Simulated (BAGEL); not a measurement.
# doublet C2H6BO: levels of theory compared

Aim: a comparison of 3 runs (UHF/STO-3G, ROHF/6-31G*, UHF/6-31G*) of doublet C2H6BO. 

Program for the calculation: BAGEL 1.2.2.

2 further runs of the same task are left out: 2 set aside as unsound or not needed.

## 1. The molecule

The species is C2H6BO (10 atoms), meant as a doublet with charge 0. SMILES of the parent species: `[BH3-]OC=C`. The coordinates come from a GFN2-xTB relaxation. That shape belongs to the parent species and isn't relaxed for this state.

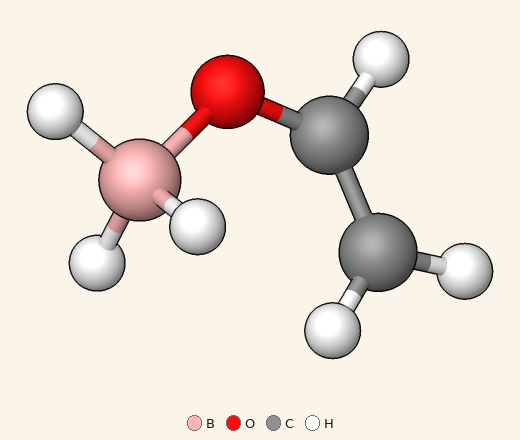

Viewed from a chosen angle; boron pink, oxygen red, carbon grey, hydrogen white.

## 2. The energy at UHF/STO-3G (density fitting with qzvpp-jkfit) (run 1)

Input file calc.json:

```json
{ "bagel": [

{
  "title": "molecule",
  "basis": "sto-3g",
  "df_basis": "qzvpp-jkfit",
  "angstrom": true,
  "geometry": [
    { "atom": "B", "xyz": [   -0.922890,    0.848040,   -0.819770 ] },
    { "atom": "O", "xyz": [   -0.829890,   -0.624710,   -0.394460 ] },
    { "atom": "C", "xyz": [    0.146510,   -1.049430,    0.356210 ] },
    { "atom": "C", "xyz": [    1.190030,   -0.403060,    0.885380 ] },
    { "atom": "H", "xyz": [   -1.930450,    0.913000,   -1.492980 ] },
    { "atom": "H", "xyz": [   -1.017630,    1.565000,    0.163410 ] },
    { "atom": "H", "xyz": [    0.055100,    1.157160,   -1.481340 ] },
    { "atom": "H", "xyz": [    0.057670,   -2.129590,    0.567520 ] },
    { "atom": "H", "xyz": [    1.337670,    0.647430,    0.721510 ] },
    { "atom": "H", "xyz": [    1.913870,   -0.923830,    1.494520 ] }
  ]
},
{
  "title": "uhf",
  "nopen": 1
},
{
  "title": "print",
  "file": "orbitals.molden",
  "orbitals": true
}

]}
```

On the command line:

```sh
BAGEL_NUM_THREADS=1 BAGEL calc.json > calc.out
```

The program printed:

```text
* using 1 threads per process

  ===============================================================
  ===============================================================

  *** Geometry ***

  { "atom" : "B", "xyz" : [     -1.744009,      1.602563,     -1.549141 ] },
  { "atom" : "O", "xyz" : [     -1.568265,     -1.180531,     -0.745421 ] },
  { "atom" : "C", "xyz" : [      0.276864,     -1.983135,      0.673139 ] },
  { "atom" : "C", "xyz" : [      2.248831,     -0.761673,      1.673126 ] },
  { "atom" : "H", "xyz" : [     -3.648022,      1.725320,     -2.821323 ] },
  { "atom" : "H", "xyz" : [     -1.923042,      2.957421,      0.308800 ] },
  { "atom" : "H", "xyz" : [      0.104124,      2.186715,     -2.799327 ] },
  { "atom" : "H", "xyz" : [      0.108981,     -4.024342,      1.072457 ] },
  { "atom" : "H", "xyz" : [      2.527830,      1.223465,      1.363456 ] },
  { "atom" : "H", "xyz" : [      3.616690,     -1.745786,      2.824233 ] },

  Number of auxiliary basis functions:      410

  Since a DF basis is specified, we compute 2- and 3-index integrals:
    o Being stored without compression. Storage requirement is 0.002 GB

  Number of basis functions:       26
  Number of electrons      :       31

    * METHOD: MOLECULE                             0.12

  *** Open-shell HF ***

  === Nuclear Repulsion ===
   111.4142615843

      * DIIS with orbital gradients will be used.

  === UHF iteration (sto-3g) ===
      0       -176.29745344          0.03928599           0.02
      1       -176.38907305          0.02317448           0.02
      2       -176.41446998          0.01186079           0.02
      3       -176.42634206          0.00385777           0.02
      4       -176.43604167          0.00313720           0.02
      5       -176.44458075          0.00218110           0.02
      6       -176.44577832          0.00065453           0.02
      7       -176.44588574          0.00015493           0.02
      8       -176.44591043          0.00007019           0.02
      9       -176.44591272          0.00003219           0.02
     10       -176.44591322          0.00000425           0.02
     11       -176.44591324          0.00000117           0.02
     12       -176.44591325          0.00000074           0.02
     13       -176.44591325          0.00000056           0.02
     14       -176.44591325          0.00000037           0.02
     15       -176.44591325          0.00000021           0.02
     16       -176.44591325          0.00000016           0.02
     17       -176.44591325          0.00000006           0.02
     18       -176.44591325          0.00000001           0.02
     19       -176.44591325          0.00000000           0.02
    * SCF iteration converged.

    * S^2 (UHF) is 1.0253

    * Permanent dipole moment:
           (   -1.151265,     1.438633,    -1.115746) a.u.

    * METHOD: UHF                                  0.38

    * METHOD: PRINT                                0.00

  ===============================================================
```

It took 0.62 s on 1 thread of Arm Neoverse V1, shared host.

## 3. A single-point energy at ROHF/6-31G(d) (density fitting with qzvpp-jkfit, spherical functions) (run 2)

Input file hf.json:

```json
{ "bagel": [

{
  "title": "molecule",
  "basis": "6-31gs.json",
  "df_basis": "qzvpp-jkfit",
  "angstrom": true,
  "geometry": [
    { "atom": "B", "xyz": [   -0.922890,    0.848040,   -0.819770 ] },
    { "atom": "O", "xyz": [   -0.829890,   -0.624710,   -0.394460 ] },
    { "atom": "C", "xyz": [    0.146510,   -1.049430,    0.356210 ] },
    { "atom": "C", "xyz": [    1.190030,   -0.403060,    0.885380 ] },
    { "atom": "H", "xyz": [   -1.930450,    0.913000,   -1.492980 ] },
    { "atom": "H", "xyz": [   -1.017630,    1.565000,    0.163410 ] },
    { "atom": "H", "xyz": [    0.055100,    1.157160,   -1.481340 ] },
    { "atom": "H", "xyz": [    0.057670,   -2.129590,    0.567520 ] },
    { "atom": "H", "xyz": [    1.337670,    0.647430,    0.721510 ] },
    { "atom": "H", "xyz": [    1.913870,   -0.923830,    1.494520 ] }
  ]
},
{ "title": "rohf", "nopen": 1 },
{ "title": "print", "file": "orbitals.molden", "orbitals": true }

]}
```

The basis set 6-31G* is read from a file made from the Basis Set Exchange's data (not shown).

On the command line:

```sh
BAGEL_NUM_THREADS=1 BAGEL hf.json > hf.out
```

The program printed:

```text
* using 1 threads per process

  ===============================================================
  ===============================================================

  *** Geometry ***

  { "atom" : "B", "xyz" : [     -1.744009,      1.602563,     -1.549141 ] },
  { "atom" : "O", "xyz" : [     -1.568265,     -1.180531,     -0.745421 ] },
  { "atom" : "C", "xyz" : [      0.276864,     -1.983135,      0.673139 ] },
  { "atom" : "C", "xyz" : [      2.248831,     -0.761673,      1.673126 ] },
  { "atom" : "H", "xyz" : [     -3.648022,      1.725320,     -2.821323 ] },
  { "atom" : "H", "xyz" : [     -1.923042,      2.957421,      0.308800 ] },
  { "atom" : "H", "xyz" : [      0.104124,      2.186715,     -2.799327 ] },
  { "atom" : "H", "xyz" : [      0.108981,     -4.024342,      1.072457 ] },
  { "atom" : "H", "xyz" : [      2.527830,      1.223465,      1.363456 ] },
  { "atom" : "H", "xyz" : [      3.616690,     -1.745786,      2.824233 ] },

  Number of auxiliary basis functions:      410

  Since a DF basis is specified, we compute 2- and 3-index integrals:
    o Being stored without compression. Storage requirement is 0.015 GB

  Number of basis functions:       68
  Number of electrons      :       31

    * METHOD: MOLECULE                             0.15

  *** Open-shell HF ***

  === Nuclear Repulsion ===
   111.4142615843

      * DIIS with orbital gradients will be used.

  === ROHF iteration (6-31gs.json) ===
      0       -178.50397825          0.04139998           0.05
      1       -178.59099820          0.03206464           0.05
      2       -178.61521535          0.02585389           0.05
      3       -178.66466120          0.00159577           0.06
      4       -178.66489222          0.00051151           0.05
      5       -178.66507230          0.00037098           0.05
      6       -178.66518027          0.00024732           0.05
      7       -178.66524710          0.00014024           0.05
      8       -178.66530049          0.00005274           0.05
      9       -178.66534591          0.00001411           0.05
     10       -178.66535299          0.00000661           0.05
     11       -178.66535379          0.00000334           0.06
     12       -178.66535378          0.00000099           0.06
     13       -178.66535368          0.00000044           0.06
     14       -178.66535363          0.00000029           0.06
     15       -178.66535361          0.00000016           0.05
     16       -178.66535363          0.00000008           0.05
     17       -178.66535367          0.00000003           0.05
     18       -178.66535367          0.00000002           0.05
     19       -178.66535368          0.00000000           0.05
    * SCF iteration converged.

    * S^2 (ROHF) is 0.7500

    * Permanent dipole moment:
           (   -1.914118,     1.705953,    -1.686798) a.u.

    * METHOD: ROHF                                 1.20

    * METHOD: PRINT                                0.01

  ===============================================================
```

Run time: 1.5 s. Hardware: 1 thread of Arm Neoverse V1, shared host.

## 4. The energy at UHF/6-31G(d) (density fitting with qzvpp-jkfit, spherical functions) (run 3)

Input file job.json:

```json
{ "bagel": [

{
  "title": "molecule",
  "basis": "6-31gs.json",
  "df_basis": "qzvpp-jkfit",
  "angstrom": true,
  "geometry": [
    { "atom": "B", "xyz": [   -0.922890,    0.848040,   -0.819770 ] },
    { "atom": "O", "xyz": [   -0.829890,   -0.624710,   -0.394460 ] },
    { "atom": "C", "xyz": [    0.146510,   -1.049430,    0.356210 ] },
    { "atom": "C", "xyz": [    1.190030,   -0.403060,    0.885380 ] },
    { "atom": "H", "xyz": [   -1.930450,    0.913000,   -1.492980 ] },
    { "atom": "H", "xyz": [   -1.017630,    1.565000,    0.163410 ] },
    { "atom": "H", "xyz": [    0.055100,    1.157160,   -1.481340 ] },
    { "atom": "H", "xyz": [    0.057670,   -2.129590,    0.567520 ] },
    { "atom": "H", "xyz": [    1.337670,    0.647430,    0.721510 ] },
    { "atom": "H", "xyz": [    1.913870,   -0.923830,    1.494520 ] }
  ]
},
{ "title": "uhf", "nopen": 1 },
{ "title": "print", "file": "orbitals.molden", "orbitals": true }

]}
```

The basis set 6-31G* is read from a file made from the Basis Set Exchange's data (not shown).

On the command line:

```sh
BAGEL_NUM_THREADS=1 BAGEL job.json > job.out
```

The program printed:

```text
* using 1 threads per process

  ===============================================================
  ===============================================================

  *** Geometry ***

  { "atom" : "B", "xyz" : [     -1.744009,      1.602563,     -1.549141 ] },
  { "atom" : "O", "xyz" : [     -1.568265,     -1.180531,     -0.745421 ] },
  { "atom" : "C", "xyz" : [      0.276864,     -1.983135,      0.673139 ] },
  { "atom" : "C", "xyz" : [      2.248831,     -0.761673,      1.673126 ] },
  { "atom" : "H", "xyz" : [     -3.648022,      1.725320,     -2.821323 ] },
  { "atom" : "H", "xyz" : [     -1.923042,      2.957421,      0.308800 ] },
  { "atom" : "H", "xyz" : [      0.104124,      2.186715,     -2.799327 ] },
  { "atom" : "H", "xyz" : [      0.108981,     -4.024342,      1.072457 ] },
  { "atom" : "H", "xyz" : [      2.527830,      1.223465,      1.363456 ] },
  { "atom" : "H", "xyz" : [      3.616690,     -1.745786,      2.824233 ] },

  Number of auxiliary basis functions:      410

  Since a DF basis is specified, we compute 2- and 3-index integrals:
    o Being stored without compression. Storage requirement is 0.015 GB

  Number of basis functions:       68
  Number of electrons      :       31

    * METHOD: MOLECULE                             0.15

  *** Open-shell HF ***

  === Nuclear Repulsion ===
   111.4142615843

      * DIIS with orbital gradients will be used.

  === UHF iteration (6-31gs.json) ===
      0       -178.50397825          0.04139998           0.05
      1       -178.59931628          0.03134659           0.05
      2       -178.62845850          0.02443113           0.05
      3       -178.67282784          0.00168792           0.05
      4       -178.67523376          0.00101542           0.05
      5       -178.67643745          0.00094098           0.05
      6       -178.67839639          0.00086193           0.05
      7       -178.67979627          0.00071263           0.05
      8       -178.68130280          0.00024452           0.05
      9       -178.68133923          0.00013604           0.05
     10       -178.68134735          0.00003030           0.05
     11       -178.68135103          0.00002794           0.05
     12       -178.68135172          0.00000776           0.05
     13       -178.68135194          0.00000407           0.05
     14       -178.68135199          0.00000173           0.05
     15       -178.68135200          0.00000066           0.05
     16       -178.68135200          0.00000030           0.05
     17       -178.68135200          0.00000018           0.05
     18       -178.68135200          0.00000009           0.05
     19       -178.68135200          0.00000007           0.05
     20       -178.68135200          0.00000005           0.05
     21       -178.68135200          0.00000003           0.05
     22       -178.68135200          0.00000002           0.05
     23       -178.68135200          0.00000001           0.05
    * SCF iteration converged.

    * S^2 (UHF) is 0.9149

    * Permanent dipole moment:
           (   -1.479753,     1.460055,    -1.338478) a.u.

    * METHOD: UHF                                  1.34

    * METHOD: PRINT                                0.01

  ===============================================================
```

Wall time 1.6 s (1 thread of Arm Neoverse V1, shared host).

## 5. The series

| run | level | energy (Eh) | dipole moment (D) | ⟨S²⟩ | wall time |
| --- | --- | --- | --- | --- | --- |
| 1 | UHF/STO-3G (density fitting with qzvpp-jkfit) | -176.445913 | 5.48 | 1.025 | 0.62 s |
| 2 | ROHF/6-31G* (density fitting with qzvpp-jkfit, spherical functions) | -178.665354 | 7.80 | 0.750 | 1.5 s |
| 3 | UHF/6-31G* (density fitting with qzvpp-jkfit, spherical functions) | -178.681352 | 6.28 | 0.915 | 1.6 s |

## 6. Summary of results

| quantity | value |
| --- | --- |
| run 3: total energy | -178.68135 Eh |
| run 3: dipole moment | 6.28 D |
| run 3: ⟨S²⟩ | 0.915 |

The dipole moment (its size) runs from 5.48 D (UHF/STO-3G) to 7.80 D (ROHF/6-31G*). The two ends differ in method and basis. In run 1 the basis is minimal, so the values are rough. Spin contamination of the reference: run 1 ⟨S²⟩ = 1.03, run 3 ⟨S²⟩ = 0.91. All runs together took 3.7 s, the longest 1.6 s.
